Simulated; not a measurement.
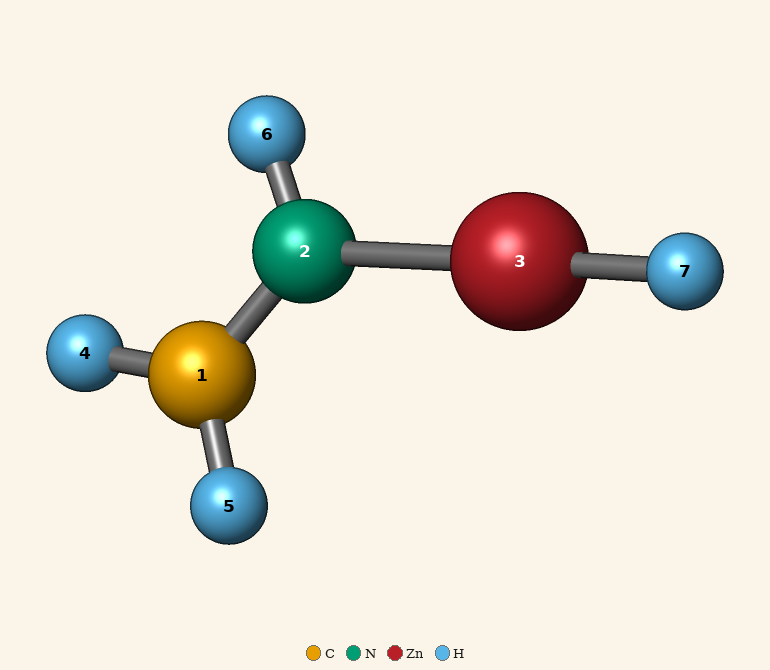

The atoms are numbered. State: charge +1, singlet. Computed geometry: PBE0-D4/def2-TZVP optimisation. No frequency run is at hand to confirm it as a minimum.

Give these bond angles: N2–C1–H4, N2–C1–H5, H4–C1–H5, C1–N2–Zn3, C1–N2–H6, Zn3–N2–H6, N2–Zn3–H7.

| angle | degrees |
| --- | --- |
| N2–C1–H4 | 121.4 |
| N2–C1–H5 | 120.4 |
| H4–C1–H5 | 118.2 |
| C1–N2–Zn3 | 128.0 |
| C1–N2–H6 | 113.8 |
| Zn3–N2–H6 | 118.2 |
| N2–Zn3–H7 | 179.4 |

Timing: a run of the PBE0-D4/def2-TZVP calculation behind this (7 atoms in its input) took 19 s on 2 threads of Arm Neoverse V1. The host was shared with other jobs. The program was a development build.
